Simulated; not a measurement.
# Band edges and screening of 1T-MBr₂ layers

How do lattice constant, gap, band edges against the vacuum and out-of-plane screening change with the metal?

Set-up. Plane waves with PAW datasets (the program's set soft_2), PBE with D3(BJ) or D4 dispersion as listed, spin-polarised where a moment is listed. Cell and atoms are relaxed, then single points with 18 Å of vacuum and a dipole correction give the bands along the symmetry path and the vacuum levels; the slope of the dipole p over the fields up to 0.1 V/Å along the normal (atoms held, so electronic screening alone; stronger fields, where run, are left out of the fit) is quoted as p/(ε₀AE), the thickness of a perfect conductor with the same dipole.

The runs side by side:

| layer | upper / lower face | dispersion | moment (μB a cell) | a (Å) | gap (eV) | ionisation energy (eV) | affinity (eV) | work function (eV) | vacuum step (eV) | outer atoms apart (Å) | equivalent conductor (Å) |
| --- | --- | --- | --- | --- | --- | --- | --- | --- | --- | --- | --- |
| 1T-ZnBr2 | Br / Br | D3 | - | 3.74 | 3.47 | 6.97 | 3.50 | - | 0.00 | 2.99 | 4.62 |
| 1T-MnBr2 | Br / Br | D3 | 5.0 | 3.82 | 1.46 | 5.89 | 4.43 | - | 0.00 | 3.05 | 4.63 |
| 1T-MgBr2 | Br / Br | D3 | - | 3.82 | 4.85 | 7.33 | 2.48 | - | 0.00 | 3.03 | 4.40 |
| 1T-CdBr2 | Br / Br | D3 | - | 3.99 | 3.30 | 7.21 | 3.91 | - | 0.00 | 3.17 | 4.65 |
| 1T-GeBr2 | Br / Br | D3 | - | 4.00 | 2.36 | 6.46 | 4.10 | - | 0.00 | 3.25 | 4.91 |
| 1T-HgBr2 | Br / Br | D3 | - | 4.06 | 2.10 | 6.92 | 4.82 | - | 0.00 | 3.22 | 4.81 |
| 1T-CaBr2 | Br / Br | D3 | - | 4.21 | 4.95 | 7.58 | 2.63 | - | 0.00 | 3.16 | 4.28 |
| 1T-SnBr2 | Br / Br | D3 | - | 4.30 | 2.27 | 6.48 | 4.21 | - | 0.00 | 3.40 | 4.88 |
| 1T-SrBr2 | Br / Br | D3 | - | 4.53 | 5.13 | 7.55 | 2.42 | - | 0.00 | 3.17 | 4.12 |

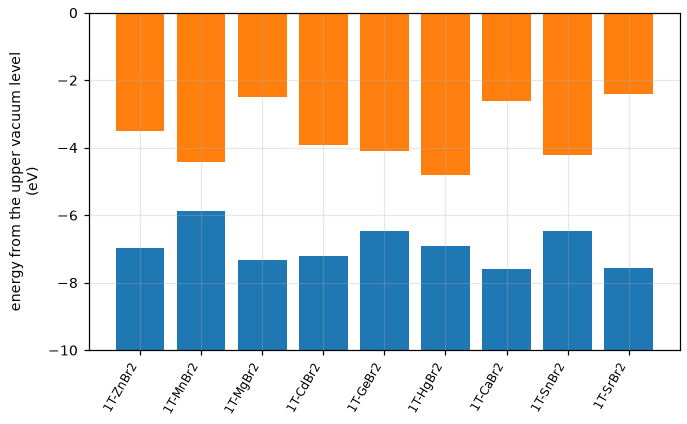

Valence bands (blue) and conduction bands (orange) against the vacuum level above the layer.

**Answer.** The rows are sorted by lattice constant, from 3.74 Å (1T-ZnBr2) to 4.53 Å (1T-SrBr2). All of the 9 layers have a gap over 0.05 eV, from 1.46 eV (1T-MnBr2) to 5.13 eV (1T-SrBr2). The equivalent conductor thickness less the distance between the outer atoms runs from +0.9 to +1.7 Å. The gap shows no steady trend with the lattice constant. Ionisation energies run from 5.89 eV (1T-MnBr2) to 7.58 eV (1T-CaBr2). 1T-MnBr2 keeps a moment.

What the numbers leave out: PBE gaps usually lie under quasiparticle gaps, and spin-orbit coupling and excitons are left out. The layers are built from prototypes, and no phonons were run to test their stability; OH-capped layers and open-shell layers run without spin are not listed. In the rows with elements from Sb on, spin-orbit coupling can change gaps by tenths of an eV. Spin-polarised layers come from one ferromagnetic start in the smallest cell, without a Hubbard term, so a missing gap can be the functional's fault. The table is a selection: not every member that was run is listed.

Wall times in the study that this comes from, which may hold more runs than are used here (3 atoms, cutoff 420 eV), on shared hosts:

| run | level | formula | k-mesh | hardware | runs | wall time |
| --- | --- | --- | --- | --- | --- | --- |
| cell relaxation | PBE-D3(BJ) | ZnBr2 | 12×12×1 | 2 threads of AMD EPYC 9R45 (Zen 5) | 1 | 17 s |
| SCF, bands and DOS | PBE-D3(BJ) | ZnBr2 | 18×18×1 | 2 threads of AMD EPYC 9R45 (Zen 5) | 1 | 5 s |
| SCF and bands | PBE-D3(BJ) | ZnBr2 | 18×18×1 | 2 threads of AMD EPYC 9R45 (Zen 5) | 2 | 5.2 to 5.3 s each |
| cell relaxation | PBE-D3(BJ), spin-polarised | MnBr2 | 12×12×1 | 2 threads of AMD EPYC 9R45 (Zen 5) | 1 | 20 s |
| SCF, bands and DOS | PBE-D3(BJ), spin-polarised | MnBr2 | 18×18×1 | 2 threads of AMD EPYC 9R45 (Zen 5) | 1 | 11 s |
| SCF and bands | PBE-D3(BJ), spin-polarised | MnBr2 | 18×18×1 | 2 threads of AMD EPYC 9R45 (Zen 5) | 2 | 11 s each |
| cell relaxation | PBE-D3(BJ) | MgBr2 | 12×12×1 | 2 threads of Intel Xeon at 2.60GHz (Ice Lake) | 1 | 25 s |
| SCF, bands and DOS | PBE-D3(BJ) | MgBr2 | 12×12×1 | 2 threads of Intel Xeon at 2.60GHz (Ice Lake) | 1 | 6.3 s |
| SCF and bands | PBE-D3(BJ) | MgBr2 | 12×12×1 | 2 threads of Intel Xeon at 2.60GHz (Ice Lake) | 2 | 6.4 to 6.5 s each |
| cell relaxation | PBE-D3(BJ) | CdBr2; CaBr2 | 12×12×1 | 2 threads of Intel Xeon 6975P-C (Granite Rapids) | 2 | 20 to 26 s each |
| SCF, bands and DOS | PBE-D3(BJ) | CdBr2; CaBr2 | 12×12×1 | 2 threads of Intel Xeon 6975P-C (Granite Rapids) | 2 | 5.2 to 5.4 s each |
| SCF and bands | PBE-D3(BJ) | CdBr2; CaBr2 | 12×12×1 | 2 threads of Intel Xeon 6975P-C (Granite Rapids) | 4 | 5.3 to 5.5 s each |
| cell relaxation | PBE-D3(BJ) | GeBr2; HgBr2; SnBr2 | 12×12×1 | 2 threads of Arm Neoverse V2 | 3 | 44 to 66 s each |
| SCF, bands and DOS | PBE-D3(BJ) | GeBr2; HgBr2; SnBr2 | 18×18×1 | 2 threads of Arm Neoverse V2 | 3 | 14 to 21 s each |
| SCF and bands | PBE-D3(BJ) | GeBr2; HgBr2; SnBr2 | 18×18×1 | 2 threads of Arm Neoverse V2 | 6 | 14 to 21 s each |
| cell relaxation | PBE-D3(BJ) | SrBr2 | 12×12×1 | 2 threads of Intel Xeon Platinum 8559C (Emerald Rapids) | 1 | 26 s |
| SCF, bands and DOS | PBE-D3(BJ) | SrBr2 | 12×12×1 | 2 threads of Intel Xeon Platinum 8559C (Emerald Rapids) | 1 | 7.1 s |
| SCF and bands | PBE-D3(BJ) | SrBr2 | 12×12×1 | 2 threads of Intel Xeon Platinum 8559C (Emerald Rapids) | 2 | 7.1 to 7.7 s each |
